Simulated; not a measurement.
# CH6AlBO: geometry relaxation (part 2 of 2)

The same run, continued: CH6AlBO, SMILES BO[CH2][AlH2]; RKS B3LYP/STO-3G. It belongs to a series of runs on one base structure; here: end point B relaxed.

Geometry of the input (Å):
```
B  -1.1143  1.6648  -0.2028
O  -0.0413  0.8191  -0.5493
C  -0.1356  -0.3082  0.2716
Al -1.9247  -1.2340  -0.1920
H  -2.1907  1.5915  -0.8005
H  -1.0294  2.5682  0.6014
H  -0.1468  -0.0960  1.3125
H  0.6354  -1.0821  -0.0362
H  -2.8556  -0.5963  -1.2115
H  -2.2782  -2.5699  0.6371
```

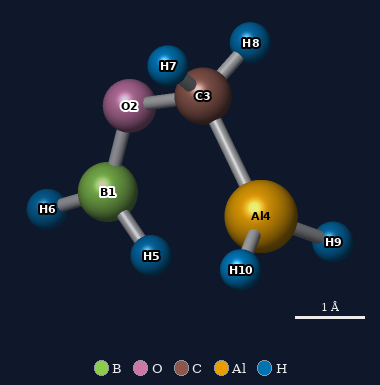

**Figure 1.** The geometry at step 16 of the log (ball-and-stick view, seen at a tilt; atoms are numbered from 1 in the order of the input).

Trajectory as extended XYZ, continued:
```
10
Properties=species:S:1:pos:R:3:forces:R:3 step=7 energy=-10326.97974
B    -1.1257    1.8472   -0.1274    0.3958   0.2058   0.2890
O    -0.0826    1.0468    0.1508   -0.0555  -0.3075  -0.3484
C    -0.2751   -0.4370    0.2758    0.1495   0.1130   0.1209
Al   -1.9639   -1.2669   -0.2307   -0.0662  -0.0088   0.0102
H    -2.2295    1.4569   -0.2478   -0.0462  -0.0746  -0.0375
H    -0.8507    2.9930   -0.1929   -0.2335  -0.1229  -0.0723
H    -0.0073   -0.6443    1.3351   -0.1165  -0.0961  -0.0467
H     0.5542   -0.9071   -0.3094   -0.0965   0.2584   0.0442
H    -2.7484   -0.9028   -1.4584    0.1268   0.0118   0.0439
H    -2.3521   -2.4288    0.6354   -0.0575   0.0209  -0.0033
10
Properties=species:S:1:pos:R:3:forces:R:3 step=8 energy=-10327.01250
B    -1.1192    1.8294   -0.0967    0.3473  -0.1202   0.0304
O    -0.0335    1.0277   -0.0422   -0.5233  -0.0849   0.2370
C    -0.2603   -0.4310    0.2429    0.1305  -0.0447  -0.0911
Al   -1.9645   -1.2560   -0.2235    0.0693   0.0563  -0.3119
H    -2.2220    1.4073   -0.0673   -0.0004  -0.0571   0.1197
H    -0.9117    2.9820   -0.1698   -0.0520   0.0138  -0.1383
H    -0.0739   -0.5620    1.3323    0.1922   0.1155  -0.1185
H     0.5854   -0.9426   -0.2763   -0.1489  -0.0025   0.1815
H    -2.6388   -0.9172   -1.5185   -0.0184   0.0093   0.0294
H    -2.4427   -2.3804    0.6496    0.0039   0.1145   0.0617
10
Properties=species:S:1:pos:R:3:forces:R:3 step=9 energy=-10327.03774
B    -1.1466    1.7923   -0.0511    0.3226  -0.2219  -0.3349
O    -0.0388    1.0133   -0.0488   -0.5833   0.1905   0.1666
C    -0.2266   -0.4469    0.2382    0.1150  -0.1457  -0.1060
Al   -1.9240   -1.2540   -0.2837   -0.3988   0.1491   0.4150
H    -2.2395    1.3369    0.0535    0.1726   0.0261   0.1505
H    -0.9808    2.9430   -0.2406   -0.0603  -0.1191   0.0959
H    -0.0246   -0.5724    1.3242    0.0226   0.0350  -0.0791
H     0.6228   -0.9419   -0.2797    0.0542  -0.0083   0.0579
H    -2.5739   -0.8864   -1.5867    0.1304  -0.1359  -0.0019
H    -2.5492   -2.2269    0.7052    0.2250   0.2302  -0.3640
10
Properties=species:S:1:pos:R:3:forces:R:3 step=10 energy=-10327.06257
B    -1.1634    1.7627   -0.0731    0.2224  -0.0992   0.3994
O    -0.0422    1.0066   -0.0554   -0.5209   0.3017  -0.1250
C    -0.2123   -0.4503    0.2405   -0.0150  -0.1836  -0.0531
Al   -1.9457   -1.1877   -0.2732   -0.2564  -0.1816   0.1581
H    -2.2425    1.2945    0.1813    0.3943   0.0882  -0.2557
H    -1.0181    2.9192   -0.2695   -0.1603  -0.2692  -0.0388
H     0.0149   -0.5737    1.3200   -0.0115   0.0347  -0.0031
H     0.6251   -0.9477   -0.2922    0.0340  -0.0205  -0.0137
H    -2.4914   -0.9180   -1.6578    0.1404  -0.0488   0.2883
H    -2.6056   -2.1484    0.7098    0.1731   0.3782  -0.3564
10
Properties=species:S:1:pos:R:3:forces:R:3 step=11 energy=-10327.09093
B    -1.1667    1.7501   -0.0404    0.0452  -0.0868  -0.1218
O    -0.0473    1.0027   -0.0643   -0.2103   0.2068   0.0297
C    -0.2010   -0.4554    0.2355   -0.0249  -0.1564   0.0105
Al   -1.9511   -1.1603   -0.2602   -0.0921  -0.0924  -0.0910
H    -2.2400    1.2590    0.1778    0.2770   0.0631  -0.0481
H    -1.0485    2.8999   -0.2739   -0.1243  -0.1671   0.1107
H     0.0355   -0.5709    1.3136    0.0073   0.0101   0.0015
H     0.6326   -0.9533   -0.3038   -0.0040   0.0179  -0.0139
H    -2.4582   -0.9206   -1.6609    0.0827  -0.0071   0.2297
H    -2.6367   -2.0942    0.7072    0.0434   0.2118  -0.1074
10
Properties=species:S:1:pos:R:3:forces:R:3 step=12 energy=-10327.12428
B    -1.1899    1.6976   -0.0369   -0.0808   0.0871  -0.1681
O    -0.0509    0.9950   -0.0574    0.1665   0.0410   0.0410
C    -0.1646   -0.4710    0.2297   -0.0136  -0.1918   0.0181
Al   -1.9386   -1.1192   -0.2527   -0.0692   0.1792  -0.1852
H    -2.2400    1.1613    0.1650    0.0641  -0.0331   0.0209
H    -1.1286    2.8495   -0.2630   -0.0960  -0.0704   0.1000
H     0.0826   -0.5879    1.3048    0.0401   0.0010  -0.0027
H     0.6696   -0.9503   -0.3264   -0.0431   0.0570   0.0103
H    -2.4053   -0.8791   -1.6612    0.0648  -0.0747   0.0888
H    -2.7156   -1.9389    0.7286   -0.0328   0.0046   0.0769
10
Properties=species:S:1:pos:R:3:forces:R:3 step=13 energy=-10327.15898
B    -1.2108    1.6472   -0.0296    0.0650   0.2051  -0.1421
O    -0.0465    0.9904   -0.0439    0.2027   0.0803   0.0413
C    -0.1329   -0.4851    0.2227   -0.0575  -0.1746   0.0152
Al   -1.9409   -1.0495   -0.2513   -0.1209   0.0044  -0.0040
H    -2.2354    1.0598    0.1704   -0.0886  -0.1075   0.0004
H    -1.2151    2.8034   -0.2408   -0.0821  -0.0979   0.0894
H     0.1357   -0.6117    1.2917    0.0375  -0.0075  -0.0186
H     0.6935   -0.9454   -0.3596   -0.0611   0.0564   0.0109
H    -2.3331   -0.8926   -1.6925    0.0311  -0.0616   0.0767
H    -2.7958   -1.7595    0.7632    0.0739   0.1031  -0.0690
10
Properties=species:S:1:pos:R:3:forces:R:3 step=14 energy=-10327.17893
B    -1.2245    1.6047   -0.0268    0.2285   0.2978  -0.0412
O    -0.0346    0.9949   -0.0076    0.0675   0.0440   0.0320
C    -0.1080   -0.4957    0.2158   -0.0465  -0.1105   0.0148
Al   -1.9447   -0.9889   -0.2483   -0.0811  -0.0988  -0.0322
H    -2.2283    0.9615    0.1332   -0.1758  -0.0332  -0.0343
H    -1.2951    2.7659   -0.1951   -0.0491  -0.1342   0.0441
H     0.1854   -0.6470    1.2759    0.0246  -0.0115  -0.0514
H     0.7083   -0.9313   -0.3991   -0.0832   0.0579   0.0266
H    -2.2830   -0.9332   -1.7124    0.0211  -0.0545   0.1275
H    -2.8568   -1.5739    0.7949    0.0942   0.0431  -0.0858
10
Properties=species:S:1:pos:R:3:forces:R:3 step=15 energy=-10327.18817
B    -1.2146    1.6214   -0.0219    0.1801   0.1594  -0.0316
O    -0.0276    1.0065    0.0194   -0.0196  -0.0471   0.0554
C    -0.1166   -0.4912    0.2120    0.0341   0.0281   0.0246
Al   -1.9527   -0.9834   -0.2480    0.0179  -0.1679   0.1455
H    -2.2264    0.9755    0.0911   -0.1404  -0.0343  -0.0424
H    -1.2869    2.7832   -0.1680   -0.0177  -0.0621   0.0321
H     0.1837   -0.6679    1.2662    0.0280   0.0078  -0.0476
H     0.6931   -0.9174   -0.4170   -0.0653   0.0348   0.0170
H    -2.2825   -0.9950   -1.7024   -0.0499   0.0151  -0.1412
H    -2.8506   -1.5746    0.7990    0.0328   0.0660  -0.0120
10
Properties=species:S:1:pos:R:3:forces:R:3 step=16 energy=-10327.18959
B    -1.2078    1.6377   -0.0185   -0.5170   0.0588  -0.0403
O    -0.0363    1.0126    0.0902    0.2216  -0.0934   0.2530
C    -0.1208   -0.4903    0.2184   -0.0331   0.0519  -0.2973
Al   -1.9471   -1.0187   -0.2455   -0.0392   0.1991   0.1386
H    -2.2373    0.9936   -0.1069    0.1879   0.0349   0.0611
H    -1.2933    2.8102   -0.0262    0.1317  -0.1206  -0.0882
H     0.2362   -0.7170    1.2441   -0.0342   0.0091  -0.0378
H     0.6456   -0.8827   -0.4781    0.1589   0.0024   0.0397
H    -2.2636   -1.1271   -1.7046   -0.0208  -0.0776  -0.0069
H    -2.8569   -1.4612    0.8575   -0.0559  -0.0646  -0.0218
10
Properties=species:S:1:pos:R:3:forces:R:3 step=17 energy=-10327.20385
B    -1.2098    1.6366   -0.0030   -0.2400   0.0303  -0.1532
O    -0.0330    1.0206    0.1446   -0.0514  -0.1155  -0.0117
C    -0.1165   -0.4898    0.2085    0.0637   0.1202   0.0878
Al   -1.9515   -1.0041   -0.2429   -0.0436   0.0766  -0.0588
H    -2.2361    0.9804   -0.0749    0.2004   0.1076   0.0210
H    -1.2875    2.8076   -0.0969    0.0595  -0.1764   0.0916
H     0.2293   -0.7476    1.2318   -0.0053  -0.0278  -0.0566
H     0.6700   -0.8526   -0.4850    0.0063   0.0301   0.0189
H    -2.2806   -1.1266   -1.7014    0.0056  -0.0291   0.0527
H    -2.8655   -1.4673    0.8496    0.0048  -0.0160   0.0082
10
Properties=species:S:1:pos:R:3:forces:R:3 step=18 energy=-10327.19836 accepted=F
B    -1.2357    1.6370   -0.0135    0.4968  -0.0071   0.1214
O    -0.0689    1.0169    0.1933    0.0042   0.0821  -0.0134
C    -0.1168   -0.4876    0.2045   -0.1189   0.0383  -0.0128
Al   -1.9563   -1.0026   -0.2410    0.0823  -0.1296   0.0054
H    -2.2415    0.9889   -0.1716   -0.0827   0.0829  -0.0308
H    -1.2357    2.8085   -0.0254   -0.3056   0.0050  -0.0587
H     0.2502   -0.7735    1.2114   -0.0166  -0.0580  -0.0055
H     0.6694   -0.8021   -0.5116   -0.0086  -0.0421  -0.0061
H    -2.2791   -1.2106   -1.6885   -0.0233   0.0076  -0.0086
H    -2.8669   -1.4176    0.8729   -0.0276   0.0210   0.0091
10
Properties=species:S:1:pos:R:3:forces:R:3 step=19 energy=-10327.20978
B    -1.2131    1.6380   -0.0069   -0.0869  -0.0060  -0.0471
O    -0.0413    1.0213    0.1697    0.0053  -0.0553  -0.0001
C    -0.1156   -0.4876    0.2064   -0.0041   0.0664   0.0265
Al   -1.9534   -1.0010   -0.2427   -0.0074   0.0096  -0.0160
H    -2.2301    0.9846   -0.1229    0.0730   0.0467   0.0002
H    -1.2838    2.8079   -0.0622    0.0158  -0.0608   0.0314
H     0.2374   -0.7659    1.2211   -0.0048  -0.0095  -0.0219
H     0.6694   -0.8326   -0.4975    0.0024   0.0164   0.0033
H    -2.2828   -1.1696   -1.6951    0.0026  -0.0100   0.0192
H    -2.8680   -1.4381    0.8605    0.0041   0.0024   0.0046
10
Properties=species:S:1:pos:R:3:forces:R:3 step=20 energy=-10327.21223
B    -1.2148    1.6400   -0.0061    0.0286   0.0045   0.0049
O    -0.0490    1.0226    0.2065   -0.0042  -0.0127   0.0041
C    -0.1162   -0.4852    0.2026   -0.0057   0.0200  -0.0037
Al   -1.9543   -1.0031   -0.2421    0.0066   0.0079  -0.0009
H    -2.2183    0.9886   -0.1840   -0.0245  -0.0010  -0.0108
H    -1.2855    2.8097   -0.0242    0.0012  -0.0198   0.0040
H     0.2462   -0.7915    1.2052    0.0011   0.0011   0.0041
H     0.6656   -0.8062   -0.5159    0.0004   0.0057  -0.0051
H    -2.2838   -1.2217   -1.6870   -0.0018  -0.0071   0.0004
H    -2.8712   -1.3960    0.8755   -0.0016   0.0015   0.0029
10
Properties=species:S:1:pos:R:3:forces:R:3 step=21 energy=-10327.21265
B    -1.2152    1.6431   -0.0001    0.0190  -0.0234  -0.0255
O    -0.0557    1.0237    0.2422   -0.0532  -0.0028   0.0055
C    -0.1170   -0.4831    0.1989    0.0203  -0.0132  -0.0057
Al   -1.9555   -1.0037   -0.2421   -0.0086  -0.0168  -0.0029
H    -2.2114    0.9950   -0.2401    0.0438   0.0216   0.0204
H    -1.2850    2.8130    0.0093   -0.0159  -0.0192   0.0020
H     0.2563   -0.8148    1.1904   -0.0081   0.0107  -0.0248
H     0.6593   -0.7819   -0.5360   -0.0111   0.0121   0.0186
H    -2.2820   -1.2771   -1.6803    0.0038   0.0164   0.0368
H    -2.8751   -1.3571    0.8883    0.0100   0.0146  -0.0244
10
Properties=species:S:1:pos:R:3:forces:R:3 step=22 energy=-10327.21271
B    -1.2159    1.6390   -0.0049    0.0079  -0.0210   0.0501
O    -0.0572    1.0222    0.2468   -0.0362   0.0083  -0.0263
C    -0.1143   -0.4842    0.1986    0.0159  -0.0263   0.0110
Al   -1.9526   -1.0060   -0.2412   -0.0240   0.0292  -0.0104
H    -2.2106    0.9893   -0.2410    0.0318   0.0196  -0.0110
H    -1.2902    2.8081    0.0096   -0.0076  -0.0007  -0.0174
H     0.2590   -0.8173    1.1893   -0.0007   0.0043  -0.0154
H     0.6638   -0.7782   -0.5360   -0.0135   0.0045   0.0104
H    -2.2851   -1.2704   -1.6787    0.0110  -0.0089   0.0178
H    -2.8782   -1.3453    0.8878    0.0154  -0.0091  -0.0089
10
Properties=species:S:1:pos:R:3:forces:R:3 step=23 energy=-10327.21294
B    -1.2163    1.6395   -0.0018    0.0518  -0.0024  -0.0026
O    -0.0568    1.0220    0.2429   -0.0222   0.0157  -0.0010
C    -0.1152   -0.4844    0.1991   -0.0002  -0.0109   0.0049
Al   -1.9542   -1.0032   -0.2409   -0.0014   0.0002  -0.0047
H    -2.2097    0.9909   -0.2373   -0.0178  -0.0078   0.0001
H    -1.2889    2.8084    0.0041   -0.0105   0.0067   0.0042
H     0.2576   -0.8151    1.1904    0.0013   0.0003  -0.0003
H     0.6628   -0.7807   -0.5342   -0.0060  -0.0005  -0.0008
H    -2.2841   -1.2663   -1.6783    0.0014  -0.0026  -0.0009
H    -2.8765   -1.3541    0.8865    0.0037   0.0013   0.0010
10
Properties=species:S:1:pos:R:3:forces:R:3 step=24 energy=-10327.21299
B    -1.2153    1.6406   -0.0024    0.0231  -0.0009   0.0129
O    -0.0572    1.0224    0.2462   -0.0181   0.0036  -0.0042
C    -0.1159   -0.4842    0.1988    0.0047  -0.0031   0.0003
Al   -1.9548   -1.0028   -0.2414    0.0008  -0.0053   0.0007
H    -2.2088    0.9924   -0.2424   -0.0017  -0.0035  -0.0030
H    -1.2892    2.8097    0.0091   -0.0051  -0.0016  -0.0045
H     0.2580   -0.8174    1.1888   -0.0004   0.0021  -0.0031
H     0.6609   -0.7789   -0.5364   -0.0023   0.0013   0.0013
H    -2.2830   -1.2741   -1.6778   -0.0006   0.0032   0.0025
H    -2.8760   -1.3506    0.8879   -0.0002   0.0042  -0.0029
10
Properties=species:S:1:pos:R:3:forces:R:3 step=25 energy=-10327.21300
B    -1.2156    1.6401   -0.0016    0.0121  -0.0003   0.0021
O    -0.0578    1.0223    0.2486   -0.0132  -0.0014  -0.0010
C    -0.1156   -0.4843    0.1987    0.0057  -0.0035   0.0001
Al   -1.9544   -1.0034   -0.2413   -0.0034   0.0036   0.0007
H    -2.2081    0.9916   -0.2458    0.0030   0.0004   0.0009
H    -1.2903    2.8092    0.0105   -0.0041  -0.0022  -0.0015
H     0.2594   -0.8190    1.1878   -0.0005   0.0021  -0.0031
H     0.6608   -0.7773   -0.5377   -0.0015   0.0015   0.0018
H    -2.2830   -1.2760   -1.6774    0.0007  -0.0001   0.0030
H    -2.8768   -1.3461    0.8885    0.0012  -0.0001  -0.0029
```

Key numbers:

```json
{"quantity": "outcome", "value": "converged"}
{"quantity": "total energy", "value": "−10327.2132 eV"}
{"quantity": "mean-field energy", "value": "−10327.2132 eV"}
{"quantity": "largest force (length of the vector) at the end", "value": "0.013 eV/Å"}
{"quantity": "wall time", "value": "58 s"}
{"quantity": "peak memory", "value": "0.14 GiB"}
```

Hardware: one thread of Arm Neoverse V1. The host was shared with other jobs. The program was a development build.
